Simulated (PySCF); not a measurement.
# Excited-state calculation, with input and output: C4H7AlO

System: C4H7AlO.
Method: TDDFT PBE0/def2-SVPD, vertical, IEF-PCM acetone (non-equilibrium linear response), core orbitals frozen in the response (PySCF 2.14.0).

The geometry comes from this level: PBE0-D3(BJ)/def2-SVP. It belongs to a series of runs on one base structure; here: solvent acetone.

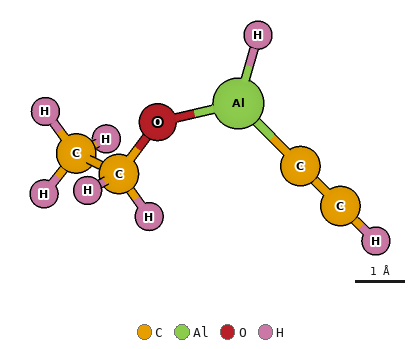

Fig. 1: The input geometry (ball-and-stick view, seen at a tilt). Sticks mark near contacts.

## Input file
```
{"job": {"kind": "uv", "xc": "PBE0", "basis": "def2-SVPD", "solvent": "acetone", "nstates": 6, "ntriplets": 0}, "charge": 0, "multiplicity": 1}
C      2.754793    -2.095092    -0.474266
C      2.338160    -0.970609    -0.241267
Al     1.704467     0.793803     0.141195
O      0.069983     1.003769     0.535566
C     -1.070230     0.208111     0.662957
C     -2.108002     0.570835    -0.379188
H      3.127531    -3.083234    -0.682011
H      2.620465     2.070307     0.115522
H     -0.818577    -0.867676     0.581539
H     -1.494596     0.355937     1.673527
H     -3.022264    -0.028162    -0.247189
H     -1.721850     0.389391    -1.394594
H     -2.374267     1.635755    -0.301970
```

The first line tells a small driver script what to run in PySCF; the rest is the geometry in Å.

Run as:
```bash
OMP_NUM_THREADS=1 python <driver script> task.json out
```

## What the program printed
```
coarse grid: 11400 points
cycle   1  E = -473.4623550478  dE =  3.748e-01  |g| = 7.460e-01  |ddm| = 6.735e+00
cycle   2  E = -473.2414043560  dE =  2.210e-01  |g| = 1.278e+00  |ddm| = 3.491e+00
cycle   3  E = -473.5764900595  dE = -3.351e-01  |g| = 1.495e-01  |ddm| = 2.245e+00
cycle   4  E = -473.5814939066  dE = -5.004e-03  |g| = 3.878e-02  |ddm| = 2.583e-01
cycle   5  E = -473.5819104187  dE = -4.165e-04  |g| = 5.765e-03  |ddm| = 6.971e-02
cycle   6  E = -473.5819167228  dE = -6.304e-06  |g| = 2.570e-03  |ddm| = 1.421e-02
final grid: 105536 points
cycle   7  E = -473.6570988767  dE = -1.202e-05  |g| = 1.141e-02  |ddm| = 8.242e-02
cycle   8  E = -473.6570598875  dE =  3.899e-05  |g| = 1.784e-02  |ddm| = 3.768e-02
cycle   9  E = -473.6571259671  dE = -6.608e-05  |g| = 2.295e-03  |ddm| = 2.534e-02
cycle  10  E = -473.6571272776  dE = -1.311e-06  |g| = 3.274e-04  |ddm| = 2.956e-03
cycle  11  E = -473.6571272996  dE = -2.192e-08  |g| = 1.499e-04  |ddm| = 6.301e-04
cycle  12  E = -473.6571273047  dE = -5.148e-09  |g| = 1.329e-05  |ddm| = 2.172e-04
cycle  13  E = -473.6571273048  dE = -4.570e-11  |g| = 5.897e-06  |ddm| = 4.087e-05
```

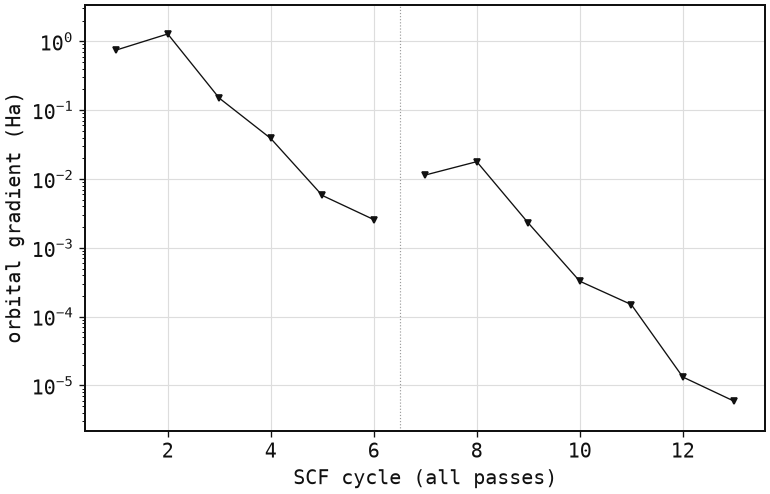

Fig. 2: Convergence of the self-consistent field: orbital gradient against the SCF cycle. The dotted line marks the change from a coarse to the final integration grid. The first 6 cycles use a coarse grid, the final grid takes over at cycle 7, and the field converges after 13 cycles in all.

```
converged SCF energy = -473.6571273048

Static polarisability (au): isotropic 98.030, principal 82.617 96.374 115.101

Singlet excitations
state   eV       nm        f      main configurations
  1   5.5266    224.3   0.00038   H-2->L 0.60, H-1->L 0.28
  2   5.8800    210.9   0.03615   H->L 0.67, H-3->L 0.11, H-2->L 0.10
  3   5.9350    208.9   0.01603   H-1->L 0.53, H-2->L 0.24, H-3->L 0.10
  4   6.2228    199.2   0.06118   H-3->L 0.53, H->L 0.23, H-1->L 0.14
  5   6.3308    195.8   0.00007   H-3->L+1 0.53, H->L+1 0.24, H-1->L+1 0.11
  6   6.8124    182.0   0.02010   H-4->L 0.96
```

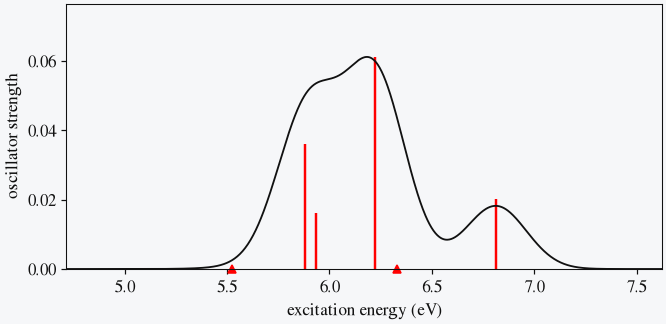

Fig. 3: Computed excitations as sticks (degenerate states added up, dark ones marked on the axis), with a Gaussian envelope of 0.35 eV full width at half maximum, scaled to the tallest. Of the 6 states the lowest lies at 5.53 eV (f = 0.000); the strongest line is at 6.22 eV, or 199 nm (f = 0.061).

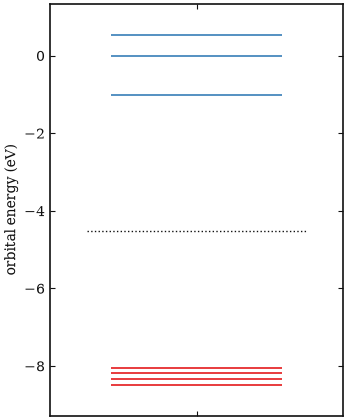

Fig. 4: Orbital energies near the frontier; the dotted line parts filled from empty levels, and levels within 0.02 eV of each other stand side by side. Highest filled −8.05 eV, lowest empty −1.01 eV, 7.04 eV apart.

## Results in brief

- outcome: converged
- total energy: −473.657127 hartree
- HOMO: −8.05 eV
- LUMO: −1.01 eV
- dipole moment: 1.70 D
- mean polarisability: 98.03 a.u.
- lowest excitation: 5.53 eV
- hardware: 1 CPU thread, shared host
- wall time: 45 s
- peak memory: 0.89 GiB

Hardware: one thread of Intel Xeon at 2.5 GHz. The machine was shared with other jobs.
